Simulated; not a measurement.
# C2H3Ge (SMILES [CH2][CH]=[Ge]) (doublet): what the fields show

```yaml
atoms:
  - { symbol: C, position_ang: [0.1142, -0.2448, -0.5750] }
  - { symbol: C, position_ang: [0.9142, -0.3341, 0.5256] }
  - { symbol: Ge, position_ang: [-1.4250, 0.9519, -0.4192] }
  - { symbol: H, position_ang: [0.5018, -0.6283, -1.5389] }
  - { symbol: H, position_ang: [1.9521, -0.7150, 0.4833] }
  - { symbol: H, position_ang: [0.5698, 0.0081, 1.5200] }
```

Geometry: PBE-D3(BJ)/def2-SVP.

Theory: isolated molecule in a Gaussian basis; Kohn-Sham density functional theory, functional PBE0.

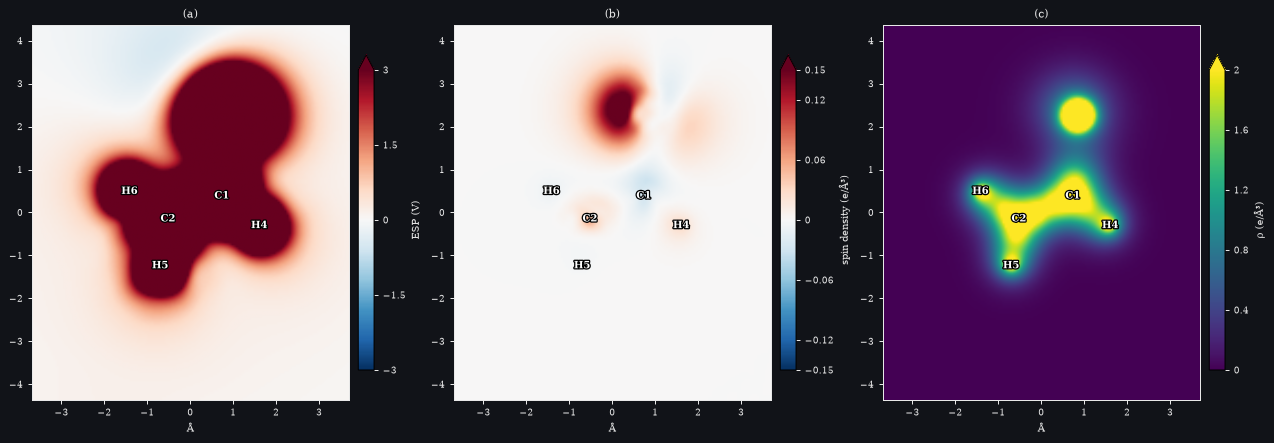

Figure 1. (a) electrostatic potential; (b) spin density (α minus β); (c) total electron density on the plane of atoms C1, C2 and H6.

Q: Describe what can be read from this map.

A: The plane passes through C and H nuclei.
C–C (1.36 Å): ρ at the midpoint is about 2.2 e/Å³.
C–H (1.11 Å): the density is about 2 e/Å³ at the midpoint.
The unpaired spin (1 electron) lies mostly on Ge3 (about 0.9) and C2 (about 0.1), in electrons by Hirshfeld's partition.
In this plane, outside the dense part of the molecule, the potential is most negative (−0.5 V) near Ge3, which lies off the plane.

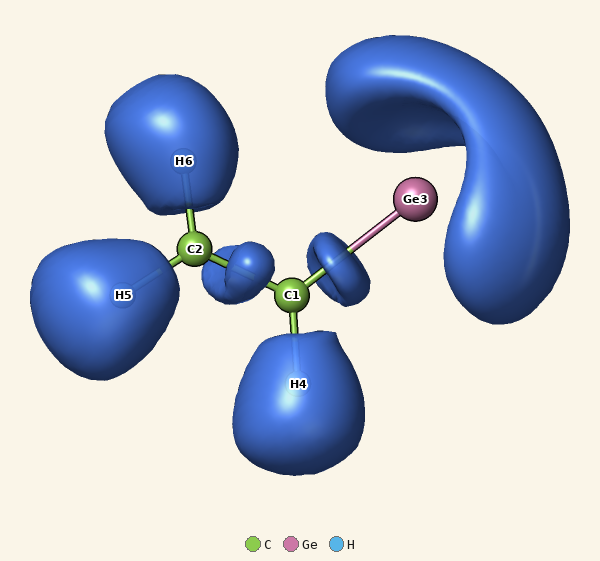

Figure 2. Isosurface of the ELF at 0.8 (blue), seen across its widest extent. Core shells and regions of very low density are left out.

Q: Where are the electrons localised?

A: The ELF exceeds this value in one region between bonded C–C atoms (shared pairs), three regions around hydrogen nuclei, one lobe of the valence shell of C pointing towards Ge (polar bonds) and one region wrapped around Ge (its valence shell). Profiles from the grid: C–C (1.36 Å): the ELF peaks at about 0.95 between the atoms; localised, covalent bonding. C–Ge (1.96 Å): the ELF peaks at about 0.90 in the valence shell of C, 0.7 Å from its nucleus, and is about 0.65 at the midpoint.

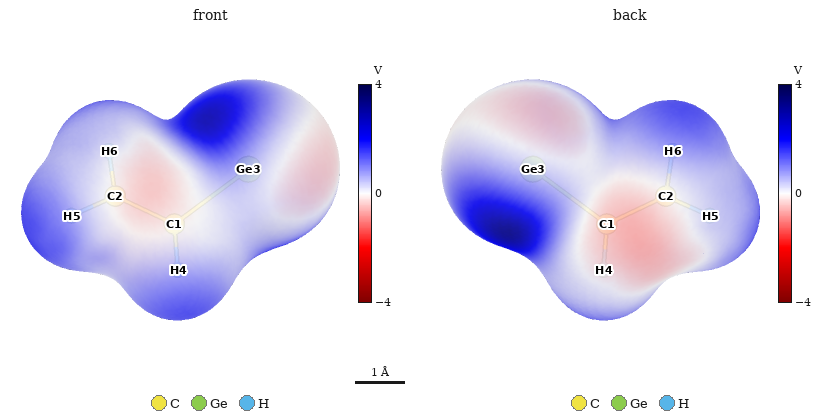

Figure 3. The electrostatic potential painted on the density surface at 0.004 e/bohr³, seen from the front and from behind; the colour scale runs from red (negative) to blue (positive).

Q: Which sites attract a positive test charge, and which a negative one?

A: A positive charge is drawn to the negative regions and a negative charge to the positive ones. The most negative region (about −0.6 V) lies over C1 and C2, the most positive (about +3.1 V) over Ge3.

Q: How polar is the molecule by this calculation?

A: Its dipole moment is 0.90 D.

Time and hardware: the run behind this (6 atoms in its input) took 21 s on one thread of Arm Neoverse V2. Launch command: `dft run input.yaml --threads 1 --pin off --max-ram 2610MiB --events-out events.jsonl --progress --plain --runs-dir runs`. The host was shared, so the time is rough. The program was a development build.
